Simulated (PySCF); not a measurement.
## NMR shielding calculation of C₃BCl₂F₃

- system: C₃BCl₂F₃, SMILES FC(F)(F)C#CB(Cl)Cl
- method: GIAO PBE0/pcSseg-1 NMR shielding, non-relativistic, gas phase (PySCF 2.14.0)

The geometry comes from this level: GFN2-xTB. Figures and captions count atoms from 1; the log counts them from 0 in places.

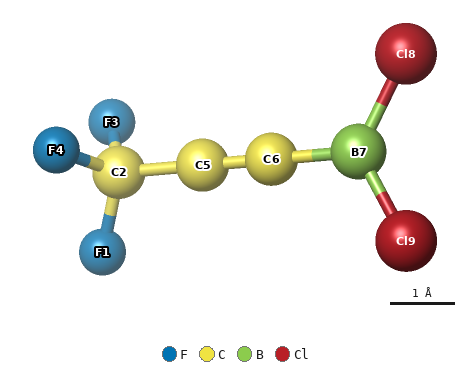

Fig. 1: The input geometry (ball-and-stick view, seen at a tilt; atoms are numbered from 1 in the order of the input).

Summary:

| quantity | value |
| --- | --- |
| outcome | converged |
| total energy | −1358.298655 hartree |
| HOMO | −9.29 eV |
| LUMO | −2.95 eV |
| dipole moment | 1.30 D |
| isotropic shielding, F | 233.2 to 234.7 ppm |
| isotropic shielding, C | 63.6 to 91.8 ppm |
| isotropic shielding, B | 56.4 ppm |
| isotropic shielding, Cl | 643.5 to 643.9 ppm |
| hardware | 1 CPU thread, shared host |
| wall time | 36 s |
| peak memory | 0.71 GiB |

The input:
```
{"job": {"kind": "nmr", "xc": "PBE0", "basis": "pcSseg-1"}, "charge": 0, "multiplicity": 1}
F     -2.142449    -1.422711     0.747956
C     -1.846422    -0.290608     0.094637
F     -2.404979    -0.382832    -1.120087
F     -2.468109     0.707577     0.737915
C     -0.405156    -0.066069     0.016586
C      0.784200     0.121205    -0.044585
B      2.284923     0.359323    -0.123577
Cl     2.898927     1.402576    -1.331006
Cl     3.312627    -0.422467     0.996981
```

The first line tells a small driver script what to run in PySCF; the rest is the geometry in Å.

Launch command:
```bash
OMP_NUM_THREADS=1 python <driver script> task.json out
```

Output:
```
coarse grid: 10856 points
cycle   1  E = -1358.0678928135  dE =  1.605e+00  |g| = 9.463e-01  |ddm| = 3.545e+00
cycle   2  E = -1357.8770426639  dE =  1.909e-01  |g| = 1.464e+00  |ddm| = 1.635e+00
cycle   3  E = -1358.2199424164  dE = -3.429e-01  |g| = 1.973e-01  |ddm| = 1.001e+00
cycle   4  E = -1358.2273054815  dE = -7.363e-03  |g| = 9.871e-02  |ddm| = 2.006e-01
cycle   5  E = -1358.2296591649  dE = -2.354e-03  |g| = 2.090e-02  |ddm| = 8.301e-02
cycle   6  E = -1358.2297523380  dE = -9.317e-05  |g| = 2.401e-03  |ddm| = 2.539e-02
cycle   7  E = -1358.2297536117  dE = -1.274e-06  |g| = 7.050e-04  |ddm| = 3.125e-03
final grid: 103136 points
cycle   8  E = -1358.2986492796  dE = -4.395e-05  |g| = 5.739e-03  |ddm| = 4.083e-02
cycle   9  E = -1358.2986463419  dE =  2.938e-06  |g| = 7.193e-03  |ddm| = 1.277e-02
cycle  10  E = -1358.2986546918  dE = -8.350e-06  |g| = 7.554e-04  |ddm| = 6.748e-03
cycle  11  E = -1358.2986547538  dE = -6.205e-08  |g| = 1.302e-04  |ddm| = 6.114e-04
cycle  12  E = -1358.2986547558  dE = -1.910e-09  |g| = 8.347e-05  |ddm| = 1.590e-04
cycle  13  E = -1358.2986547571  dE = -1.380e-09  |g| = 3.870e-05  |ddm| = 8.617e-05
cycle  14  E = -1358.2986547575  dE = -3.602e-10  |g| = 8.698e-06  |ddm| = 3.077e-05
```

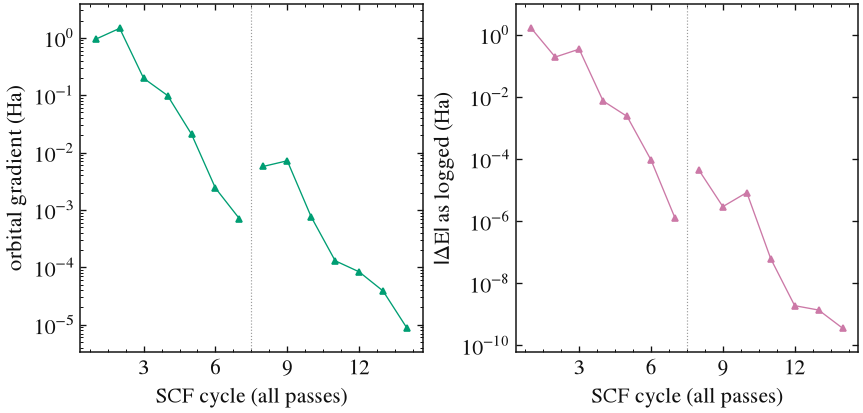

Fig. 2: Convergence of the self-consistent field: orbital gradient and size of the energy change against the SCF cycle. The dotted line marks the change from a coarse to the final integration grid. The first 7 cycles use a coarse grid, the final grid takes over at cycle 8, and the field converges after 14 cycles in all.

```
converged SCF energy = -1358.2986547575

GIAO shielding tensors (ppm)
atom      isotropic    diamagn.    paramagn.     s11        s22        s33       span
  0 F      233.238     473.201    -239.963    147.181    214.824    337.709    190.527
  1 C       63.609     243.463    -179.854     53.177     67.905     69.745     16.568
  2 F      233.927     473.148    -239.221    147.750    216.253    337.778    190.029
  3 F      234.685     473.161    -238.476    148.212    218.133    337.710    189.498
  4 C       82.655     262.675    -180.020      8.887     16.724    222.353    213.466
  5 C       91.775     257.851    -166.076      1.144     11.679    262.502    261.358
  6 B       56.420     193.531    -137.111     26.305     46.208     96.745     70.440
  7 Cl     643.517    1146.059    -502.541    308.061    705.276    917.215    609.154
  8 Cl     643.915    1146.061    -502.146    308.517    705.377    917.851    609.334
```

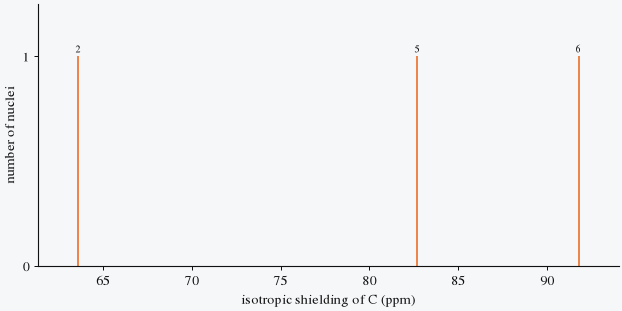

Fig. 3: Isotropic shieldings of the carbon nuclei in this fixed geometry, labelled by atom number; shielding grows to the right, so chemical shift grows to the left. The least shielded is C2 (63.6 ppm), the most shielded C6 (91.8 ppm).

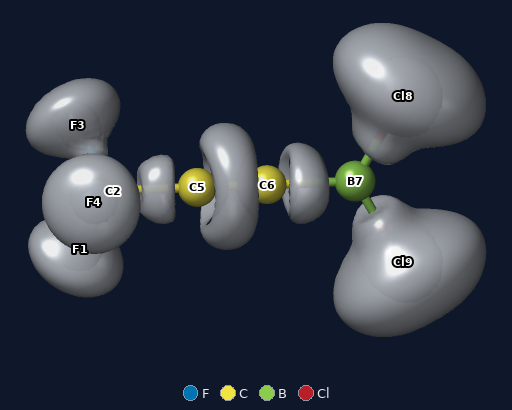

Fig. 4: Isosurface of the electron localisation function at 0.75 (grey), seen at a tilt. Core shells and regions of very low density are left out. Profiles from the grid: C–C (1.21 Å): the ELF peaks at about 0.90 between the atoms (a multiple bond by its length, whose ELF region spreads away from the axis). C–F (1.34 Å): the ELF peaks at about 0.85 between the atoms, which marks a polar covalent bond.

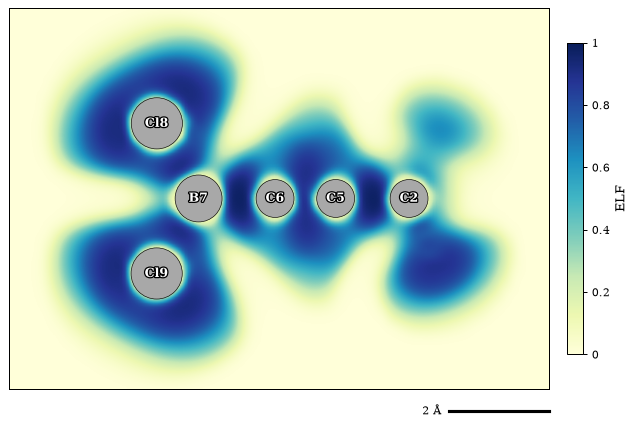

Fig. 5: Electron localisation function on the plane of atoms Cl8, B7 and Cl9. Grey discs, where drawn, cover atomic cores. The section cuts through C, B and Cl sites. C–C (1.21 Å): the ELF peaks at about 0.90 between the atoms (a multiple bond by its length, whose ELF region spreads away from the axis). C–B (1.52 Å): the ELF peaks at about 1 between the atoms, which marks a shared electron pair. B–Cl (1.71 Å): the ELF peaks at about 0.90 between the atoms (a shared but strongly polarised pair).

Hardware used: one thread of Arm Neoverse V1. The machine was shared with other jobs.
